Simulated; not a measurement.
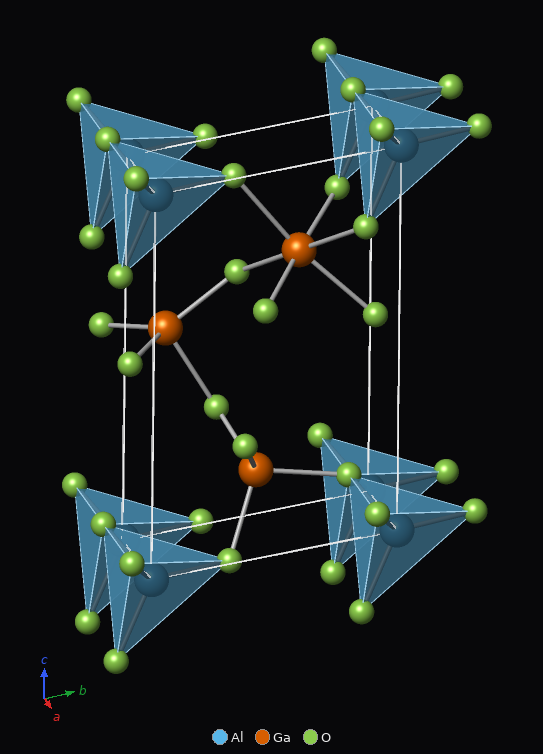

Structure drawing (polyhedral), viewed slightly off an axis. The parallelepiped is the unit cell. A few atoms beyond the faces are included.

AlGa₃O₆, a = 3.05 Å, b = 4.96 Å, c = 8.02 Å, α = 78.78°, β = 86.74°, γ = 83.14°.

Run with DFT PBE, scalar-relativistic, plane waves, PAW and these settings: a 420 eV plane-wave basis, a 10×6×4 sampling of the Brillouin zone, no spin polarisation.

**Metal or not?**

A semiconductor at this level, with a gap of 2.43 eV on the k-mesh (the true edges may lie between mesh points, so the gap can be somewhat smaller).

The structure was taken from a structure type filled with these elements by a generator (whether the compound takes this form wasn't checked). The picture shows the end point of a geometry optimisation with DFT PBE, scalar-relativistic, plane waves, PAW.

The PBE cell relaxation behind this (10 atoms in its input) needed 6.5 min on one thread of Intel Xeon 6975P-C (Granite Rapids), with a peak memory of 0.82 GiB. The host was shared, and the program was a development build.
